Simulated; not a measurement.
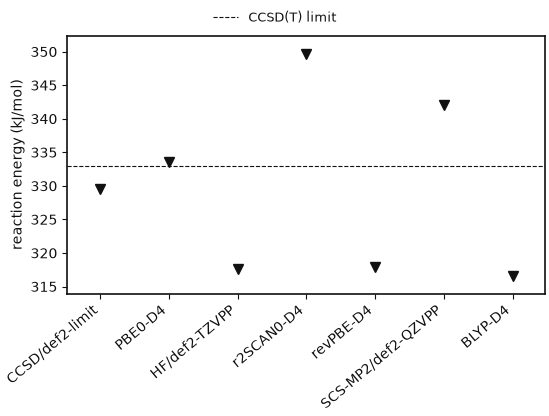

Electronic reaction energy of GaSi₂H₉O ([SiH3][O+]([SiH3])[GaH3-]) → GaSiH₇O ([SiH3][OH+][GaH3-]) + SiH₂ ([SiH2]) [singlet] (SMILES in brackets) at several levels (functionals in def2-TZVPP unless a basis is named), isolated molecules at PBE0-D4 triple-zeta geometries, minima by their frequencies, no zero-point or thermal terms. The line is frozen-core CCSD(T) at the basis limit (MP2 extrapolated from triple and quadruple zeta, plus CCSD(T) less MP2 in a smaller set). The distance of SCS-MP2/def2-QZVPP to the limit includes basis error. The limit lies 8.1 kJ/mol from CCSD(T)/def2-TZVPP, so the line itself is uncertain by a part of that.

What range do the values span, the line included?

Answer. From 316.6 kJ/mol (BLYP-D4) to 349.7 kJ/mol (r2SCAN0-D4).

Which level comes closest to the line (CCSD(T) limit), and which misses most?

Answer. Closest PBE0-D4 (333.5 kJ/mol), against 333.0 kJ/mol; farthest r2SCAN0-D4 (349.7 kJ/mol).

Note: no scalar relativity up to krypton; outer-core shells are correlated without core-valence functions, which makes the correlated values less sure.
